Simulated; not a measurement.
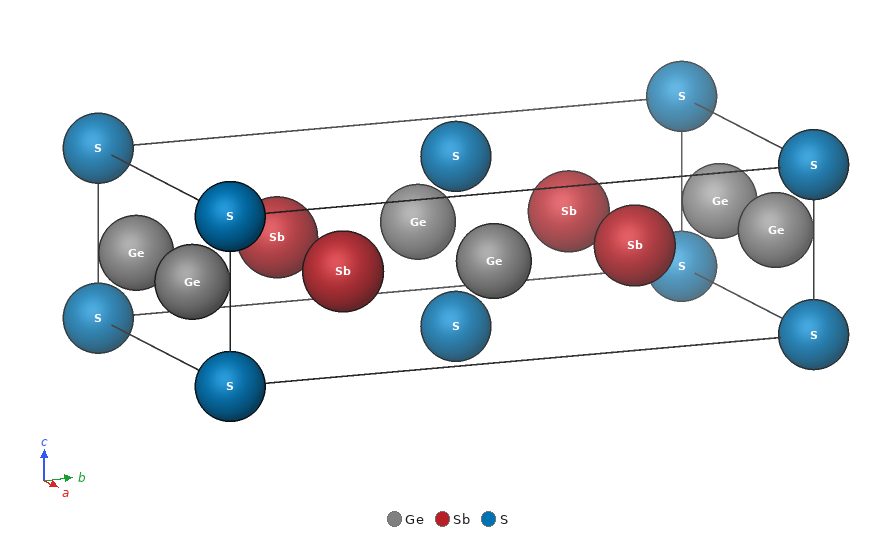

We look at a spheres-only model of the crystal slightly off an axis. The frame is the conventional unit cell; atoms at its boundary are shown with their periodic copies. Cell: a = 6.42 Å, b = 11.77 Å, c = 3.24 Å, α = 90.00°, β = 90.00°, γ = 90.00°.

Origin of the cell: a random cell made by a generator, so it need not be a real form of the compound. Earlier steps of the study may have refined or changed the cell and positions. The program was used for an electronic-structure calculation on it.

### What is this?

It has the composition Ge2Sb2S. The lattice is base-centred orthorhombic and the space group Cmmm (No. 65). Atoms per cell: 10 (4 Ge, 4 Sb, 2 S). The coordination shell of Ge holds two S in a bent arrangement at about 2.5 Å. Around each S lie four Ge in a distorted square planar arrangement at about 2.5 Å.

Theory: DFT PBE, scalar-relativistic, plane waves, PAW. Numerical settings: cutoff 420 eV, k-points about 0.16 Å⁻¹ apart, Gaussian smearing of 0.1 eV, no spin polarisation.

### Is it conducting or gapped at this level?

A metal: bands cross the Fermi level.

### Predict the Bader charges.

Ge +0.38 e; Sb +0.04 e; S -0.84 e.

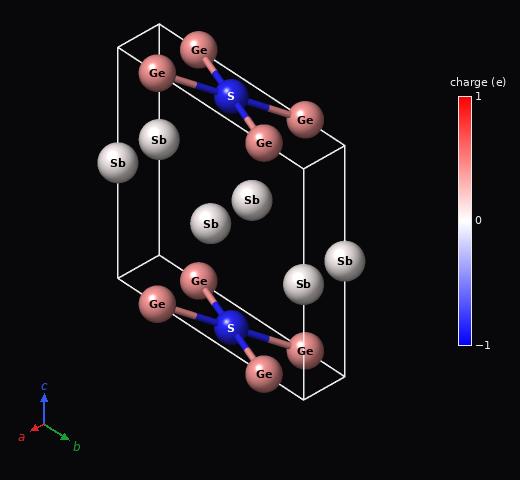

The atoms coloured by those charges. The run's cell of 5 atoms is drawn in a reduced setting, so axes and origin can differ from the first picture.

### Is this the optimised geometry for these settings?

Yes. All forces vanish to within 0.01 eV/Å. The pressure is 0.0 GPa, close to zero.

Timing: the PBE single point behind this (5 atoms in its input) took 2.6 min (wall time) on one thread of Arm Neoverse V2, with a peak memory of 1 GiB. The command was `dft run input.yaml --threads 1 --pin off --max-ram 2560MiB --backend cpu --events-out ev --progress --plain --runs-dir out`. The host was shared with other jobs. The program was a development build.
